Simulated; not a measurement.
# Geometry relaxation, with input and output: Ti₅Si₅N₉ (part 1 of 3)

The run: geometry relaxation of Ti₅Si₅N₉ (disordered cell, 19 atoms in the cell). Method and program: DFT PBE, scalar-relativistic, plane waves, PAW, no spin polarisation.

It belongs to a series of runs on one base structure; here: the last frame of the dynamics, relaxed further on a centred mesh. Figures and captions count atoms from 1; the log counts them from 0 in places.

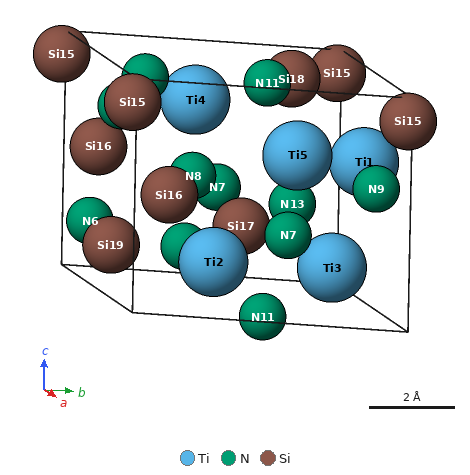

*The starting structure (spheres-only view of the cell of the calculation, seen slightly off an axis; atoms are numbered from 1 in the order of the input). An atom can appear more than once, as a periodic image.*

Key numbers:

- outcome: converged
- electrons treated: 125
- free energy: −19147.3519 eV
- Fermi energy: 11.780 eV
- gap on the k-point mesh: none (metallic)
- pressure: 0.02 GPa
- final volume: 216.72 Å³
- largest force (length of the vector) at the end: 0.018 eV/Å
- hardware: 2 threads of Intel Xeon @ 2.50GHz (Skylake/Cascade Lake), 189 GiB of memory available, shared host
- wall time: 6.3 min (CPU time 12 min)
- peak memory: 0.76 GiB

Notes:

The cell holds an odd number of electrons but the run has no spin polarisation, so a band is left half filled.

Input:
```yaml
crystal:
  lattice:
    - [5.4600729251, -0.0761131203, 0.1846189619]
    - [-0.0391536421, 6.9566608707, -0.4530658084]
    - [0.1700251952, -0.4431069258, 5.7413503846]
  atoms:
    - { symbol: Ti, position: [0.5169205998, 0.9542774584, 0.6232607583] }
    - { symbol: Ti, position: [0.8019248828, 0.3410137864, 0.2043557924] }
    - { symbol: Ti, position: [0.8574557564, 0.7568006071, 0.2259109023] }
    - { symbol: Ti, position: [0.5057434088, 0.3410026694, 0.837599458] }
    - { symbol: Ti, position: [0.8139032889, 0.6346870375, 0.6867147963] }
    - { symbol: "N", position: [0.0647168508, 0.082590504, 0.2078017261] }
    - { symbol: "N", position: [0.0270127911, 0.551243738, 0.3821620724] }
    - { symbol: "N", position: [0.7332650239, 0.2771271081, 0.5546486005] }
    - { symbol: "N", position: [0.8814824489, 0.9052166355, 0.5801263518] }
    - { symbol: "N", position: [0.4286978345, 0.3318020123, 0.1938023851] }
    - { symbol: "N", position: [0.7874294408, 0.5274613484, 0.9828642039] }
    - { symbol: "N", position: [0.202243856, 0.1519249195, 0.7338806926] }
    - { symbol: "N", position: [0.5516609346, 0.6883122264, 0.4292809839] }
    - { symbol: "N", position: [0.6865572461, 0.1105808386, 0.952626957] }
    - { symbol: Si, position: [0.9816352857, 0.9901520026, 0.8962054862] }
    - { symbol: Si, position: [0.9909372945, 0.127773499, 0.5132389436] }
    - { symbol: Si, position: [0.3237478067, 0.5643016422, 0.2768815275] }
    - { symbol: Si, position: [0.3499244954, 0.7294132867, 0.9273021935] }
    - { symbol: Si, position: [0.4212767555, 0.0684877113, 0.1764721862] }
  symmetry: { detect: false }
basis:
  ecutwfc: 420
kpoints:
  mp_grid: { grid: [4, 3, 4] }
hamiltonian:
  xc: pbe
scf:
  occupations: { method: gaussian, width: 0.1 }
  lower_state_search: "off"
output:
  forces: true
  stress: true
  eigenvalues: true
relax:
  adjacent_minimum: "off"
  f_tol: 0.04
  max_steps: 25
  cell: { stress_tol: 0.3 }
```

Command:
```bash
dft run input.yaml --threads 2 --pin off --max-ram 5120MiB --backend cpu --events-out ev --progress --plain --runs-dir out
```

The program's output:
```
Engine: dft, x86_64-unknown-linux-gnu
Pseudopotentials: kind: paw
Pseudopotential: Ti, paw, valence charge 12, recommended cutoff 420 eV (normal), Ti.paw
Pseudopotential: N, paw, valence charge 5, recommended cutoff 420 eV (normal), N.paw
Pseudopotential: Si, paw, valence charge 4, recommended cutoff 420 eV (normal), Si.paw
Functional definition: PBE
  parameter kappa = 0.804
  parameter beta = 0.06672455060314922
  exchange = pbe_x(kappa = kappa, mu = beta*pi^2/3)
  correlation = pbe_c(beta = beta)
Crystal: 19 atoms, lattice volume = 216.756 Å³
Basis set: ecut = 420 eV, 4237 PW (Γ), exchange–correlation on 80×96×80 points (8 copies of the dense FFT grid, shifted against one another)
Bands: 82, of which v1, the nominal top of the filled ones, is band 63 counted from 1 (62 counted from 0)
Symmetry: 1 space group operations
k-points: 26 of 48 (time reversal used)
Non-local potential: Ti, projectors of the file, l = 0: 3, l = 1: 2, l = 2: 3, l = 3: 1
Non-local potential: N, projectors of the file, l = 0: 2, l = 1: 2, l = 2: 1
Non-local potential: Si, projectors of the file, l = 0: 2, l = 1: 2, l = 2: 2
PAW form: soft (Blöchl's): semilocal exchange-correlation on the pseudo side does not see the compensation charge
PAW one-centre angular grid: Ti, 590 points (default); XC on 64 Gauss nodes
PAW one-centre angular grid: N, 110 points (default); XC on 64 Gauss nodes
PAW one-centre angular grid: Si, 110 points (default); XC on 64 Gauss nodes
Initial density: superposition of atomic densities (neutral atoms: chi_scale 0, normalization atom), corrected by the library's trained network
Initial wavefunctions: pseudopotential atomic-orbital guess
Functional: x = pbe(κ = 0.804, μ = 0.2195149727645171), c = pbe(β = 0.06672455060314922)
SCF iter   1: F=—  HF=-19147.369782 eV  |F-HF|=—  |Δ(HF+E_count)|=         —  Δρ=1.09e-2  dr2=4.40e-1  ethr=1.77e-3  ⟨swp⟩=6.1  Hψ=9016  notcnv=0
preconditioner: auto → Kerker (q_TF=auto, 2.489 Å⁻¹)  [metal: Δε(μ)=0.054 eV  Ē_g=8.730 eV  σ=0.100 eV  W_gap=0.29  n_scr=54 (ndim 8)  ℏωp=23.3 eV  f_vac=0.003  D(μ)=4.69/eV (n_scr^D=28)]
SCF iter   2: F=—  HF=-19147.339015 eV  |F-HF|=—  |Δ(HF+E_count)|=   3.08e-2  Δρ=5.69e-3  dr2=1.48e-1  ethr=3.52e-4  ⟨swp⟩=1.0  Hψ=2470  notcnv=0
SCF iter   3: F=—  HF=-19147.324166 eV  |F-HF|=—  |Δ(HF+E_count)|=   1.48e-2  Δρ=1.22e-3  dr2=9.78e-3  ethr=1.19e-4  ⟨swp⟩=2.0  Hψ=2004  notcnv=0
SCF iter   4: F=—  HF=-19147.323137 eV  |F-HF|=—  |Δ(HF+E_count)|=   1.03e-3  Δρ=4.38e-4  dr2=1.50e-3  ethr=7.82e-6  ⟨swp⟩=2.7  Hψ=2669  notcnv=0
SCF iter   5: F=—  HF=-19147.322947 eV  |F-HF|=—  |Δ(HF+E_count)|=   1.90e-4  Δρ=1.62e-4  dr2=1.85e-4  ethr=1.20e-6  ⟨swp⟩=2.3  Hψ=2414  notcnv=0
SCF iter   6: F=—  HF=-19147.322928 eV  |F-HF|=—  |Δ(HF+E_count)|=   1.93e-5  Δρ=6.80e-5  dr2=2.35e-5  ethr=1.48e-7  ⟨swp⟩=2.0  Hψ=2647  notcnv=0
SCF iter   7: F=—  HF=-19147.322729 eV  |F-HF|=—  |Δ(HF+E_count)|=   1.99e-4  Δρ=2.83e-5  dr2=2.75e-6  ethr=1.88e-8  ⟨swp⟩=2.0  Hψ=3106  notcnv=0  defer=270
SCF iter   8: F=—  HF=-19147.322730 eV  |F-HF|=—  |Δ(HF+E_count)|=   1.30e-7  Δρ=9.99e-6  dr2=4.27e-7  ethr=2.20e-9  ⟨swp⟩=2.0  Hψ=2936  notcnv=0  defer=270
SCF iter   9: F=-19147.322730 eV  HF=-19147.322730 eV  |F-HF|=1.90e-8  |Δ(HF+E_count)|=   4.23e-8  Δρ=3.79e-6  dr2=6.20e-8  ethr=8.00e-11  ⟨swp⟩=10.3  Hψ=9355  notcnv=0
SCF 1 converged in 9 iterations: F = -19147.322730 eV  dr2 = 6.20e-8
  greatest PAW one-centre occupation: 0.999 electrons in one spin orbital (limit 2), on the Ti atom at site 3 (counted from 0), in its partial waves of l = 0
relax step   1: F+E_penalty+E_count = -19147.32272960 eV  Δ(F+E_penalty+E_count) = +0.000e0 eV  max|allowed force component| = 1.580e-1 eV/Å  Δτ_max = 0.0000 Å  P = +0.032 GPa  Ω = 216.756 Å³  (9 SCF iters, dr2 threshold 1.00e-7 eV, accepted)
Crystal: 19 atoms, lattice volume = 216.555 Å³
Basis set: ecut = 420 eV, 4233 PW (Γ), exchange–correlation on 80×96×80 points (8 copies of the dense FFT grid, shifted against one another)
Initial density: handed on by an earlier stage of this run
Initial wavefunctions: those handed on with the density
iter 1 solved again at ethr=1.53e-5 eV; its pass at ethr=3.10e-3 eV (dr2=1.91e-2 eV) is discarded
SCF iter   1: F=—  HF=-19147.339069 eV  |F-HF|=—  |Δ(HF+E_count)|=         —  Δρ=1.98e-3  dr2=1.89e-2  ethr=1.53e-5  ⟨swp⟩=2.0  Hψ=8397  notcnv=0
preconditioner: auto → Kerker (q_TF=auto, 2.490 Å⁻¹)  [metal: Δε(μ)=0.054 eV  Ē_g=8.746 eV  σ=0.100 eV  W_gap=0.29  n_scr=52 (ndim 8)  ℏωp=23.3 eV  f_vac=0.003  D(μ)=5.62/eV (n_scr^D=32)]
SCF iter   2: F=—  HF=-19147.337074 eV  |F-HF|=—  |Δ(HF+E_count)|=   2.00e-3  Δρ=1.10e-3  dr2=7.04e-3  ethr=1.52e-5  ⟨swp⟩=1.0  Hψ=2132  notcnv=0
SCF iter   3: F=—  HF=-19147.335778 eV  |F-HF|=—  |Δ(HF+E_count)|=   1.30e-3  Δρ=1.93e-4  dr2=2.74e-4  ethr=5.63e-6  ⟨swp⟩=2.0  Hψ=2314  notcnv=0
SCF iter   4: F=—  HF=-19147.335543 eV  |F-HF|=—  |Δ(HF+E_count)|=   2.34e-4  Δρ=8.81e-5  dr2=3.86e-5  ethr=2.19e-7  ⟨swp⟩=2.0  Hψ=2891  notcnv=0
SCF iter   5: F=—  HF=-19147.335540 eV  |F-HF|=—  |Δ(HF+E_count)|=   3.48e-6  Δρ=2.78e-5  dr2=4.04e-6  ethr=3.09e-8  ⟨swp⟩=2.7  Hψ=3237  notcnv=0
SCF iter   6: F=-19147.335540 eV  HF=-19147.335540 eV  |F-HF|=5.82e-8  |Δ(HF+E_count)|=   1.72e-7  Δρ=1.19e-5  dr2=5.62e-7  ethr=1.25e-9  ⟨swp⟩=6.3  Hψ=8283  notcnv=0
SCF 2 converged in 6 iterations: F = -19147.335540 eV  dr2 = 5.62e-7
relax step   2: F+E_penalty+E_count = -19147.33554006 eV  Δ(F+E_penalty+E_count) = -1.281e-2 eV  max|allowed force component| = 1.204e-1 eV/Å  Δτ_max = 0.0377 Å  P = +0.080 GPa  Ω = 216.555 Å³  energy of the carried Pulay correction = +4.776e-4 eV  (6 SCF iters, dr2 threshold 1.56e-6 eV, accepted)
Basis set: ecut = 420 eV, 4227 PW (Γ), exchange–correlation on 80×96×80 points (8 copies of the dense FFT grid, shifted against one another)
iter 1 solved again at ethr=4.43e-5 eV; its pass at ethr=3.10e-3 eV (dr2=5.54e-2 eV) is discarded
SCF iter   1: F=—  HF=-19147.359950 eV  |F-HF|=—  |Δ(HF+E_count)|=         —  Δρ=3.61e-3  dr2=5.49e-2  ethr=4.43e-5  ⟨swp⟩=1.9  Hψ=8366  notcnv=0
preconditioner: auto → Kerker (q_TF=auto, 2.490 Å⁻¹)  [metal: Δε(μ)=0.017 eV  Ē_g=8.738 eV  σ=0.100 eV  W_gap=0.09  n_scr=52 (ndim 8)  ℏωp=23.3 eV  f_vac=0.003  D(μ)=5.67/eV (n_scr^D=34)]
SCF iter   2: F=—  HF=-19147.353011 eV  |F-HF|=—  |Δ(HF+E_count)|=   6.94e-3  Δρ=2.04e-3  dr2=2.12e-2  ethr=4.39e-5  ⟨swp⟩=1.0  Hψ=2132  notcnv=0
SCF iter   3: F=—  HF=-19147.348451 eV  |F-HF|=—  |Δ(HF+E_count)|=   4.56e-3  Δρ=3.67e-4  dr2=8.61e-4  ethr=1.70e-5  ⟨swp⟩=2.5  Hψ=2799  notcnv=0
SCF iter   4: F=—  HF=-19147.348094 eV  |F-HF|=—  |Δ(HF+E_count)|=   3.57e-4  Δρ=1.56e-4  dr2=1.27e-4  ethr=6.88e-7  ⟨swp⟩=2.2  Hψ=2781  notcnv=0
SCF iter   5: F=—  HF=-19147.348084 eV  |F-HF|=—  |Δ(HF+E_count)|=   1.04e-5  Δρ=4.86e-5  dr2=1.20e-5  ethr=1.01e-7  ⟨swp⟩=2.6  Hψ=3166  notcnv=0
SCF iter   6: F=—  HF=-19147.348085 eV  |F-HF|=—  |Δ(HF+E_count)|=   8.40e-7  Δρ=2.10e-5  dr2=1.80e-6  ethr=9.57e-9  ⟨swp⟩=2.0  Hψ=2879  notcnv=0
SCF iter   7: F=-19147.348085 eV  HF=-19147.348085 eV  |F-HF|=3.76e-8  |Δ(HF+E_count)|=   2.74e-7  Δρ=8.62e-6  dr2=2.64e-7  ethr=7.24e-10  ⟨swp⟩=6.4  Hψ=8115  notcnv=0
SCF 3 converged in 7 iterations: F = -19147.348085 eV  dr2 = 2.64e-7
relax step   3: F+E_penalty+E_count = -19147.34808487 eV  Δ(F+E_penalty+E_count) = -1.254e-2 eV  max|allowed force component| = 1.091e-1 eV/Å  Δτ_max = 0.0646 Å  P = -0.031 GPa  Ω = 216.555 Å³  energy of the carried Pulay correction = +4.785e-4 eV  (7 SCF iters, dr2 threshold 9.06e-7 eV, accepted)
Crystal: 19 atoms, lattice volume = 216.579 Å³
Basis set: ecut = 420 eV, 4231 PW (Γ), exchange–correlation on 80×96×80 points (8 copies of the dense FFT grid, shifted against one another)
iter 1 solved again at ethr=1.43e-5 eV; its pass at ethr=3.10e-3 eV (dr2=1.79e-2 eV) is discarded
SCF iter   1: F=—  HF=-19147.353686 eV  |F-HF|=—  |Δ(HF+E_count)|=         —  Δρ=2.03e-3  dr2=1.77e-2  ethr=1.43e-5  ⟨swp⟩=1.8  Hψ=8093  notcnv=0
preconditioner: auto → Kerker (q_TF=auto, 2.489 Å⁻¹)  [metal: Δε(μ)=0.015 eV  Ē_g=8.744 eV  σ=0.100 eV  W_gap=0.08  n_scr=52 (ndim 8)  ℏωp=23.3 eV  f_vac=0.003  D(μ)=5.78/eV (n_scr^D=34)]
SCF iter   2: F=—  HF=-19147.351834 eV  |F-HF|=—  |Δ(HF+E_count)|=   1.85e-3  Δρ=1.10e-3  dr2=6.34e-3  ethr=1.41e-5  ⟨swp⟩=1.0  Hψ=2132  notcnv=0
SCF iter   3: F=—  HF=-19147.350706 eV  |F-HF|=—  |Δ(HF+E_count)|=   1.13e-3  Δρ=1.98e-4  dr2=2.76e-4  ethr=5.07e-6  ⟨swp⟩=2.0  Hψ=2281  notcnv=0
SCF iter   4: F=—  HF=-19147.350425 eV  |F-HF|=—  |Δ(HF+E_count)|=   2.81e-4  Δρ=8.16e-5  dr2=3.45e-5  ethr=2.21e-7  ⟨swp⟩=2.0  Hψ=2828  notcnv=0
SCF iter   5: F=—  HF=-19147.350421 eV  |F-HF|=—  |Δ(HF+E_count)|=   3.45e-6  Δρ=2.80e-5  dr2=4.14e-6  ethr=2.76e-8  ⟨swp⟩=2.6  Hψ=3161  notcnv=0
SCF iter   6: F=-19147.350421 eV  HF=-19147.350421 eV  |F-HF|=1.38e-7  |Δ(HF+E_count)|=   4.42e-8  Δρ=1.24e-5  dr2=6.28e-7  ethr=5.95e-10  ⟨swp⟩=6.3  Hψ=8302  notcnv=0
SCF 4 converged in 6 iterations: F = -19147.350421 eV  dr2 = 6.28e-7
relax step   4: F+E_penalty+E_count = -19147.35042128 eV  Δ(F+E_penalty+E_count) = -2.336e-3 eV  max|allowed force component| = 8.188e-2 eV/Å  Δτ_max = 0.0231 Å  P = +0.090 GPa  Ω = 216.579 Å³  energy of the carried Pulay correction = +4.209e-4 eV  (6 SCF iters, dr2 threshold 7.44e-7 eV, accepted)
Crystal: 19 atoms, lattice volume = 216.817 Å³
iter 1 solved again at ethr=1.83e-6 eV; its pass at ethr=3.10e-3 eV (dr2=2.29e-3 eV) is discarded
SCF iter   1: F=—  HF=-19147.351836 eV  |F-HF|=—  |Δ(HF+E_count)|=         —  Δρ=8.66e-4  dr2=2.24e-3  ethr=1.83e-6  ⟨swp⟩=2.0  Hψ=8220  notcnv=0
preconditioner: auto → Kerker (q_TF=auto, 2.489 Å⁻¹)  [metal: Δε(μ)=0.013 eV  Ē_g=8.740 eV  σ=0.100 eV  W_gap=0.07  n_scr=52 (ndim 8)  ℏωp=23.2 eV  f_vac=0.003  D(μ)=5.66/eV (n_scr^D=32)]
SCF iter   2: F=—  HF=-19147.351567 eV  |F-HF|=—  |Δ(HF+E_count)|=   2.69e-4  Δρ=4.82e-4  dr2=8.18e-4  ethr=1.79e-6  ⟨swp⟩=1.0  Hψ=2132  notcnv=0
SCF iter   3: F=—  HF=-19147.351401 eV  |F-HF|=—  |Δ(HF+E_count)|=   1.66e-4  Δρ=8.37e-5  dr2=4.16e-5  ethr=6.54e-7  ⟨swp⟩=2.5  Hψ=2874  notcnv=0
SCF iter   4: F=—  HF=-19147.351146 eV  |F-HF|=—  |Δ(HF+E_count)|=   2.55e-4  Δρ=3.46e-5  dr2=6.89e-6  ethr=3.33e-8  ⟨swp⟩=2.5  Hψ=3039  notcnv=0
SCF iter   5: F=—  HF=-19147.351146 eV  |F-HF|=—  |Δ(HF+E_count)|=   2.94e-7  Δρ=1.10e-5  dr2=6.60e-7  ethr=5.51e-9  ⟨swp⟩=2.2  Hψ=2876  notcnv=0
SCF iter   6: F=-19147.351146 eV  HF=-19147.351146 eV  |F-HF|=3.00e-8  |Δ(HF+E_count)|=   3.11e-8  Δρ=4.83e-6  dr2=1.03e-7  ethr=3.35e-10  ⟨swp⟩=5.4  Hψ=7009  notcnv=0
SCF 5 converged in 6 iterations: F = -19147.351146 eV  dr2 = 1.03e-7
relax step   5: F+E_penalty+E_count = -19147.35114582 eV  Δ(F+E_penalty+E_count) = -7.245e-4 eV  max|allowed force component| = 4.331e-2 eV/Å  Δτ_max = 0.0113 Å  P = -0.089 GPa  Ω = 216.817 Å³  energy of the carried Pulay correction = -1.453e-4 eV  (6 SCF iters, dr2 threshold 4.19e-7 eV, accepted)
Crystal: 19 atoms, lattice volume = 216.862 Å³
Basis set: ecut = 420 eV, 4239 PW (Γ), exchange–correlation on 80×96×80 points (8 copies of the dense FFT grid, shifted against one another)
iter 1 solved again at ethr=2.96e-6 eV; its pass at ethr=3.10e-3 eV (dr2=3.70e-3 eV) is discarded
SCF iter   1: F=—  HF=-19147.351434 eV  |F-HF|=—  |Δ(HF+E_count)|=         —  Δρ=1.19e-3  dr2=3.73e-3  ethr=2.96e-6  ⟨swp⟩=2.2  Hψ=8735  notcnv=0
preconditioner: auto → Kerker (q_TF=auto, 2.489 Å⁻¹)  [metal: Δε(μ)=0.018 eV  Ē_g=8.738 eV  σ=0.100 eV  W_gap=0.10  n_scr=52 (ndim 8)  ℏωp=23.2 eV  f_vac=0.003  D(μ)=5.65/eV (n_scr^D=32)]
SCF iter   2: F=—  HF=-19147.350978 eV  |F-HF|=—  |Δ(HF+E_count)|=   4.56e-4  Δρ=6.70e-4  dr2=1.42e-3  ethr=2.96e-6  ⟨swp⟩=1.0  Hψ=2132  notcnv=0
SCF iter   3: F=—  HF=-19147.350686 eV  |F-HF|=—  |Δ(HF+E_count)|=   2.92e-4  Δρ=9.78e-5  dr2=5.77e-5  ethr=1.14e-6  ⟨swp⟩=2.8  Hψ=3018  notcnv=0
SCF iter   4: F=—  HF=-19147.350432 eV  |F-HF|=—  |Δ(HF+E_count)|=   2.54e-4  Δρ=4.08e-5  dr2=8.23e-6  ethr=4.62e-8  ⟨swp⟩=2.8  Hψ=3043  notcnv=0
SCF iter   5: F=—  HF=-19147.350432 eV  |F-HF|=—  |Δ(HF+E_count)|=   7.78e-7  Δρ=1.20e-5  dr2=9.34e-7  ethr=6.59e-9  ⟨swp⟩=2.9  Hψ=3296  notcnv=0
SCF iter   6: F=-19147.350432 eV  HF=-19147.350432 eV  |F-HF|=2.25e-8  |Δ(HF+E_count)|=   9.23e-9  Δρ=4.59e-6  dr2=9.46e-8  ethr=9.38e-11  ⟨swp⟩=4.2  Hψ=8176  notcnv=0
SCF 6 converged in 6 iterations: F = -19147.350432 eV  dr2 = 9.46e-8
```
